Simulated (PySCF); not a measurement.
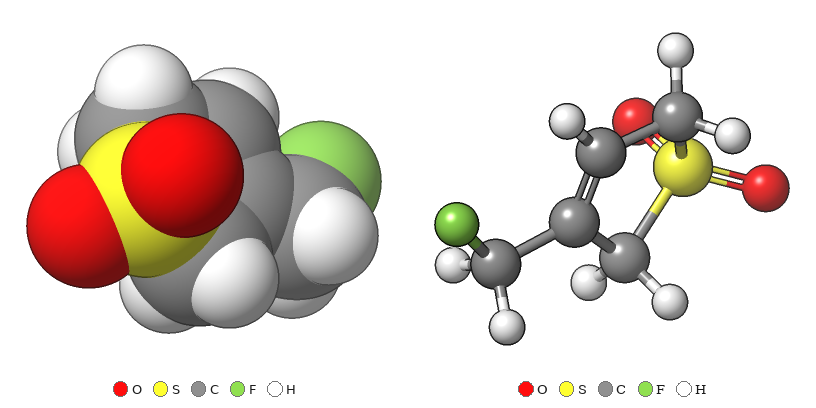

Two views of one molecule.

The geometry was computed by an optimisation with GFN2-xTB. No frequency run is at hand to confirm it as a minimum.

What does the picture show?

It has 16 atoms: 5 carbon, 7 hydrogen, 1 fluorine, 2 oxygen and 1 sulfur (C5H7FO2S). As SMILES it reads `O=S1(=O)CC=C(CF)C1`. Independent rings (smallest set): 1 of 5 members. Among its groups: alkene, sulfone, C–F bond. This geometry has C1 symmetry. Coordination, clear cases only: 3 C tetrahedral; 2 C trigonal planar.

More results for the same structure follow; atom numbers are the same in all pictures, views and colours differ.

Shape

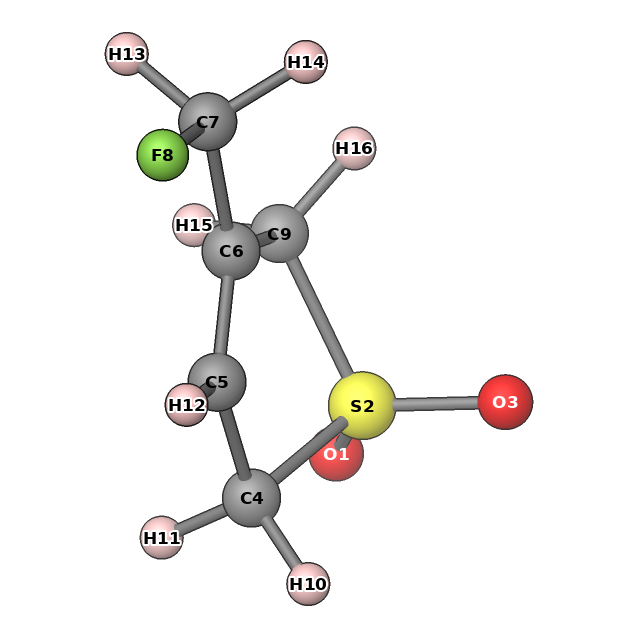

C9 lies behind C6. The molecule seen a little off the C6–C9 bond, C6 in front. Atoms fade into the background with distance from the viewer. No frequency run is at hand to confirm it as a minimum.

**What is the torsion angle C7–C6–C9–S2? The sign is positive where the front bond must turn clockwise to cover the back bond.**

157°, antiperiplanar (anti).

Ring current

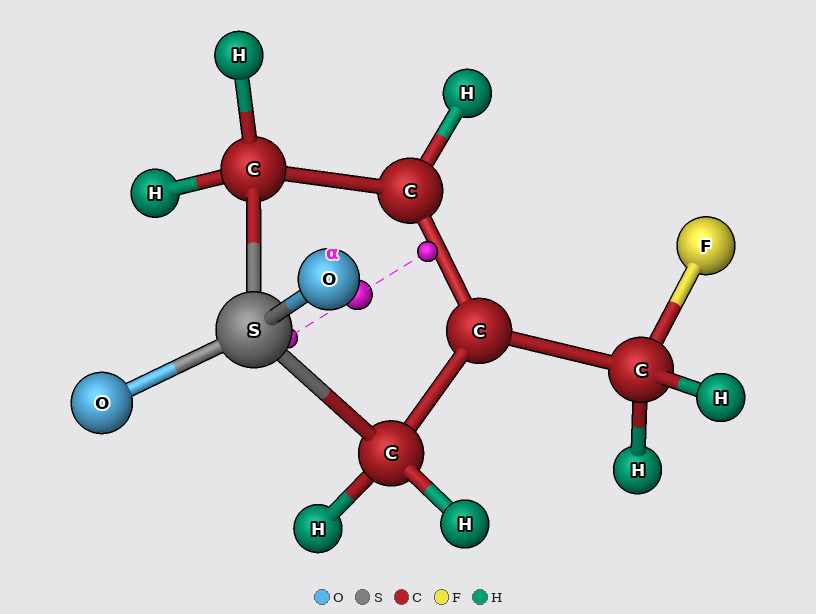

The small points mark where nucleus-independent chemical shifts (NICS) were computed: at the centre of each lettered ring and 1 Å above and below it. No frequency run is at hand to confirm it as a minimum. Properties computed with GIAO PBE0/pcSseg-1 NMR shielding, non-relativistic, gas phase (PySCF 2.14.0).

Give NICS(0), NICS(1) and the out-of-plane component NICS(1)zz for each ring (means of the two sides).

```json
{"ring": "α", "members": "C4S", "NICS(0)": "−3.5", "NICS(1)": "−3.1", "NICS(1)zz": "−2.8"}
```

Values in ppm.

**What do the values say about the ring currents?**

Ring α: weak, as in a non-aromatic ring. NICS is one index among several.

Electronic properties

No frequency run is at hand to confirm it as a minimum. Method: PBE0/def2-SVPD, gas phase (PySCF 2.14.0). Excitations: vertical, linear response.

**Estimate the brightest of the 6 lowest singlets.**

6.79 eV.

**Give the lowest vertical singlet excitation at this level.**

6.54 eV.

**Give the HOMO energy (Kohn–Sham orbital) at this level.**

−8.08 eV.

**Give the HOMO–LUMO gap at this level.**

7.37 eV.

NMR shielding

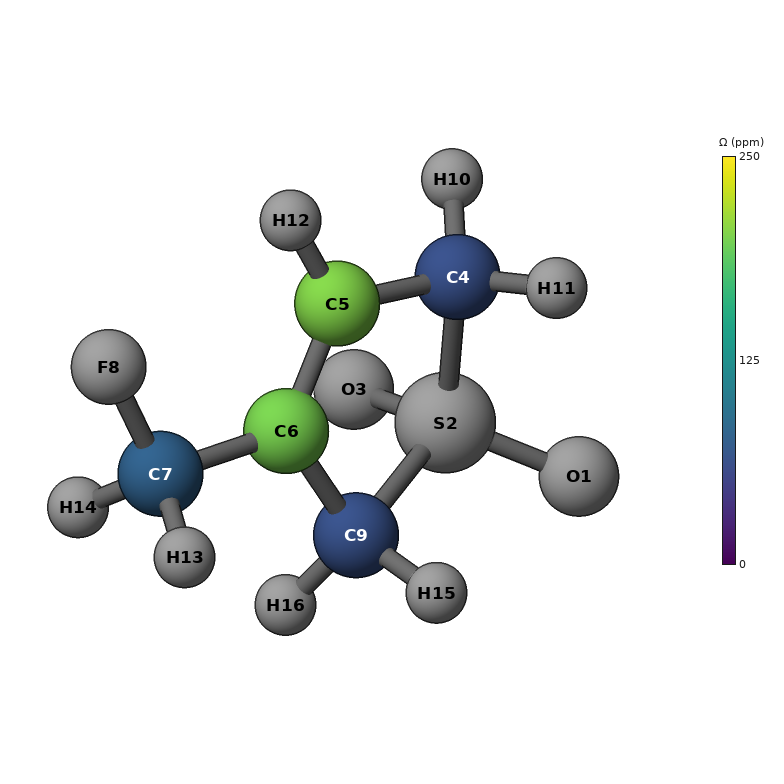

The C atoms are coloured by the span of their shielding tensor. No frequency run is at hand to confirm it as a minimum. Method: GIAO PBE0/pcSseg-1 NMR shielding, non-relativistic, gas phase (PySCF 2.14.0). Principal shieldings σ11 ≤ σ22 ≤ σ33, span Ω = σ33 − σ11, skew κ = 3(σiso − σ22)/Ω.

Give the shielding tensors of the C atoms.

```csv
atom,σ11,σ22,σ33,σiso,Ω,κ
C4,101.8,107.7,164.4,124.6,62.6,0.81
C5,−42.2,67.1,161.0,61.9,203.1,−0.08
C6,−64.7,60.3,135.1,43.6,199.8,−0.25
C7,72.2,80.0,150.9,101.0,78.7,0.80
C9,102.7,113.3,166.5,127.5,63.8,0.67
```

Shieldings and span in ppm.

Polarisability

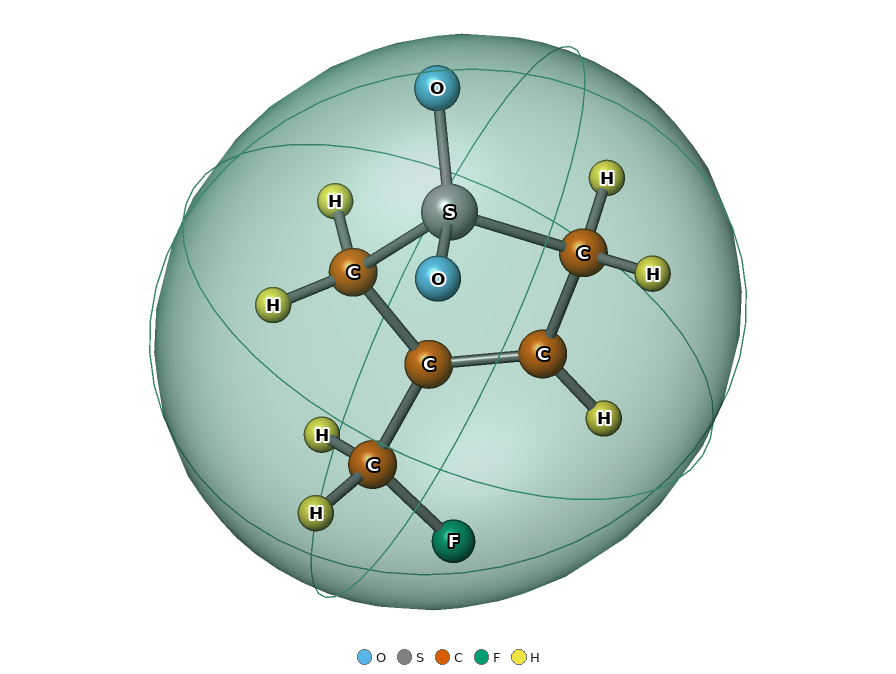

The ellipsoid shows the static dipole polarisability: its half-axes are proportional to the principal values. No frequency run is at hand to confirm it as a minimum. Method: PBE0/def2-SVPD (PySCF 2.14.0).

**Give the principal values, the mean and the anisotropy.**

Principal values 67.3, 83.3, 95.0 bohr³; mean 81.9 bohr³ (12.13 Å³); anisotropy 24.0 bohr³, so the longest axis is 1.41 times the shortest.

Wall-clock times with 16 atoms in the input: PBE0/pcSseg-1 NMR shielding, 62 s; TDDFT PBE0/def2-SVPD, 1.8 min. They ran on one thread of Arm Neoverse N1. Each time covers all that its run computed. The hosts were shared, so the times are rough.
